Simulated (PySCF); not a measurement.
# C₃H₁₀AlN: NMR shielding calculation

The run: NMR shielding calculation of C₃H₁₀AlN. Method and program: GIAO PBE0/pcSseg-1 NMR shielding, non-relativistic, gas phase (PySCF 2.14.0).

The geometry comes from this level: GFN2-xTB. Figures and captions count atoms from 1; the log counts them from 0 in places.

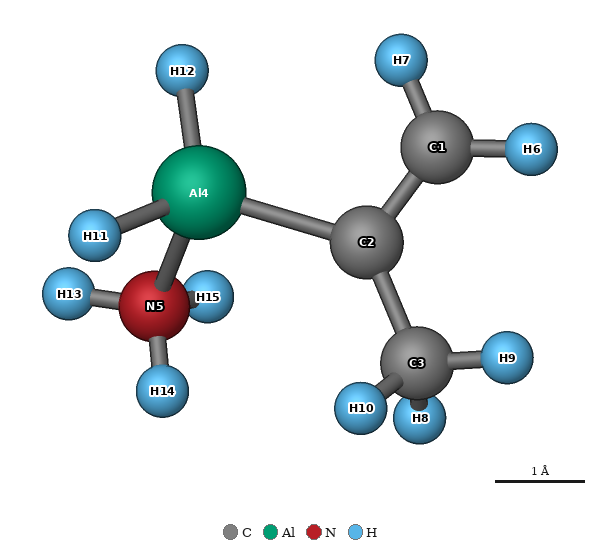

The structure as given in the input (ball-and-stick view, seen at a tilt; atoms are numbered from 1 in the order of the input). Sticks mark near contacts.

Input file:
```
{"job": {"kind": "nmr", "xc": "PBE0", "basis": "pcSseg-1"}, "charge": 0, "multiplicity": 1}
C     -1.688449     0.976584     0.509802
C     -0.914066     0.172184    -0.222510
C     -1.474316    -1.131451    -0.736532
Al     0.853473     1.050749    -0.572645
N      2.163153    -0.462608    -0.047616
H     -2.714793     0.762927     0.788716
H     -1.286649     1.915323     0.879145
H     -0.992113    -1.971187    -0.231379
H     -2.550719    -1.205811    -0.575595
H     -1.270951    -1.228776    -1.802915
H      1.411255     1.168927    -2.036491
H      1.298006     2.152431     0.443426
H      3.126083    -0.175876    -0.202267
H      1.971902    -1.264956    -0.643259
H      2.063770    -0.750472     0.922551
```

The first line tells a small driver script what to run in PySCF; the rest is the geometry in Å.

Launch command:
```bash
OMP_NUM_THREADS=1 python <driver script> task.json out
```

What the program printed:
```
coarse grid: 12144 points
cycle   1  E = -417.0676811695  dE =  1.429e-01  |g| = 4.426e-01  |ddm| = 3.218e+00
cycle   2  E = -417.0636524089  dE =  4.029e-03  |g| = 4.809e-01  |ddm| = 9.035e-01
cycle   3  E = -417.1237270658  dE = -6.007e-02  |g| = 6.889e-02  |ddm| = 5.023e-01
cycle   4  E = -417.1246092090  dE = -8.821e-04  |g| = 4.028e-02  |ddm| = 8.772e-02
cycle   5  E = -417.1250121087  dE = -4.029e-04  |g| = 6.801e-03  |ddm| = 3.540e-02
cycle   6  E = -417.1250244021  dE = -1.229e-05  |g| = 1.620e-03  |ddm| = 8.289e-03
cycle   7  E = -417.1250249805  dE = -5.783e-07  |g| = 4.038e-04  |ddm| = 1.511e-03
final grid: 110232 points
cycle   8  E = -417.1496584114  dE = -2.516e-05  |g| = 7.689e-03  |ddm| = 2.473e-02
cycle   9  E = -417.1496522002  dE =  6.211e-06  |g| = 9.329e-03  |ddm| = 1.343e-02
cycle  10  E = -417.1496726290  dE = -2.043e-05  |g| = 8.532e-04  |ddm| = 7.345e-03
cycle  11  E = -417.1496727861  dE = -1.570e-07  |g| = 2.610e-04  |ddm| = 7.727e-04
cycle  12  E = -417.1496728029  dE = -1.687e-08  |g| = 7.804e-05  |ddm| = 2.997e-04
cycle  13  E = -417.1496728043  dE = -1.342e-09  |g| = 2.078e-05  |ddm| = 7.153e-05
cycle  14  E = -417.1496728044  dE = -1.033e-10  |g| = 3.070e-06  |ddm| = 2.179e-05
```

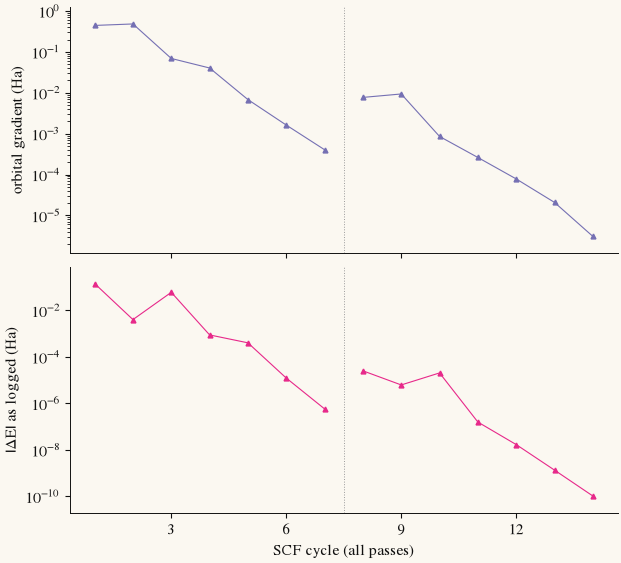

Convergence of the self-consistent field: orbital gradient and size of the energy change against the SCF cycle. The dotted line marks the change from a coarse to the final integration grid. The first 7 cycles use a coarse grid, the final grid takes over at cycle 8, and the field converges after 14 cycles in all.

```
converged SCF energy = -417.1496728044

GIAO shielding tensors (ppm)
atom      isotropic    diamagn.    paramagn.     s11        s22        s33       span
  0 C       47.407     254.170    -206.763    -71.676     75.568    138.328    210.004
  1 C       18.801     258.909    -240.108   -108.388    -19.793    184.583    292.971
  2 C      158.162     247.303     -89.142    142.709    147.171    184.606     41.897
  3 Al     422.661     796.964    -374.303    383.868    432.502    451.614     67.746
  4 N      234.049     317.290     -83.240    219.905    238.848    243.395     23.490
  5 H       25.422      31.283      -5.861     21.884     25.538     28.844      6.960
  6 H       25.700      32.267      -6.567     22.887     23.794     30.421      7.534
  7 H       29.841      31.040      -1.199     26.147     28.956     34.420      8.272
  8 H       29.713      29.735      -0.023     26.687     28.191     34.259      7.572
  9 H       29.477      29.839      -0.362     25.758     28.566     34.108      8.350
 10 H       27.465      30.347      -2.882     24.759     25.972     31.665      6.907
 11 H       27.531      31.011      -3.480     24.664     26.230     31.699      7.036
 12 H       29.605      28.462       1.142     24.002     24.659     40.154     16.152
 13 H       29.464      30.967      -1.502     23.561     26.177     38.655     15.094
 14 H       29.653      31.043      -1.390     24.208     25.699     39.053     14.844
```

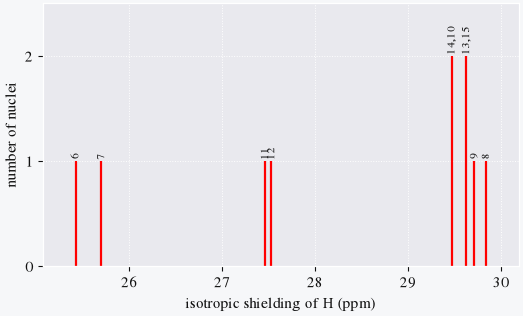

Isotropic shieldings of the hydrogen nuclei in this fixed geometry, labelled by atom number; shielding grows to the right, so chemical shift grows to the left. The least shielded is H6 (25.4 ppm), the most shielded H8 (29.8 ppm).

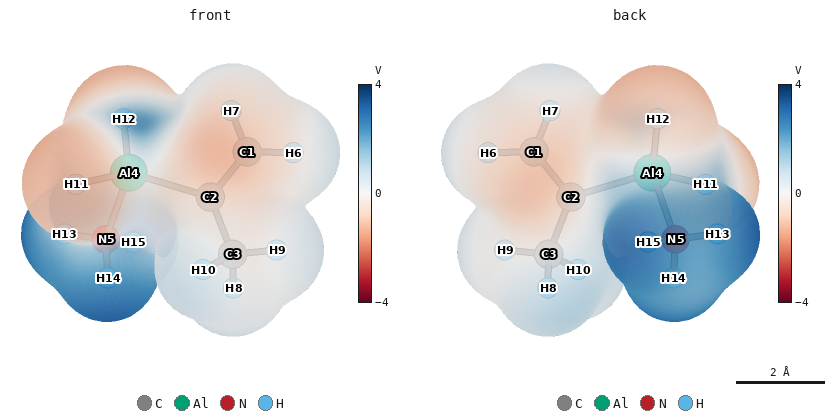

The electrostatic potential painted on the density surface at 0.004 e/bohr³, seen at a tilt and from behind; the colour scale runs from red (negative) to blue (positive).

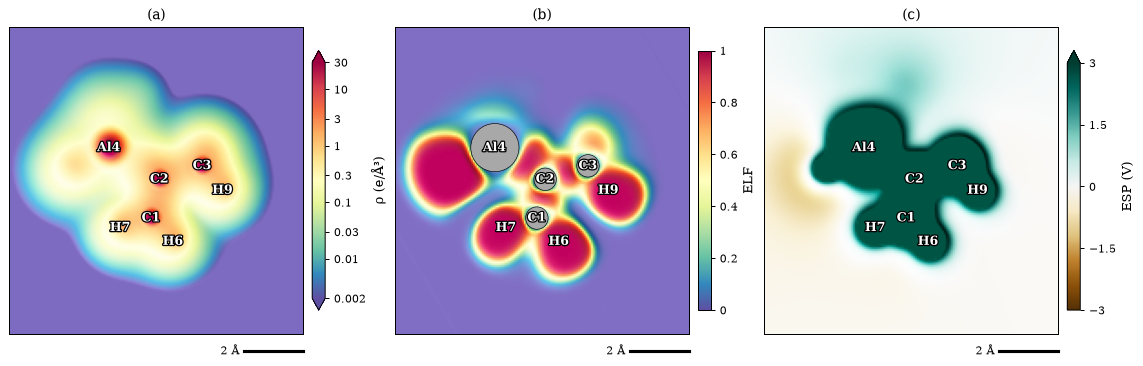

(a) electron density; (b) electron localisation function; (c) electrostatic potential on the plane of atoms C1, C2 and C3. Grey discs, where drawn, cover atomic cores. Atoms in the plane: C, Al and H. C–C (1.34 Å): ρ is about 2.3 e/Å³ halfway; the ELF peaks at about 0.90 between the atoms (a double or triple bond). C–Al (2.00 Å): ρ at the midpoint is about 0.66 e/Å³; the ELF peaks at about 0.95 between the atoms (a polar covalent bond).

Results in brief:

| quantity | value |
| --- | --- |
| outcome | converged |
| total energy | −417.149673 hartree |
| HOMO | −6.83 eV |
| LUMO | −0.07 eV |
| dipole moment | 5.21 D |
| isotropic shielding, C | 18.8 to 158.2 ppm |
| isotropic shielding, Al | 422.7 ppm |
| isotropic shielding, N | 234.0 ppm |
| isotropic shielding, H | 25.4 to 29.8 ppm |
| hardware | 1 CPU thread, shared host |
| wall time | 19 s |
| peak memory | 0.69 GiB |

Hardware: one thread of Arm Neoverse V1. The machine was shared with other jobs.
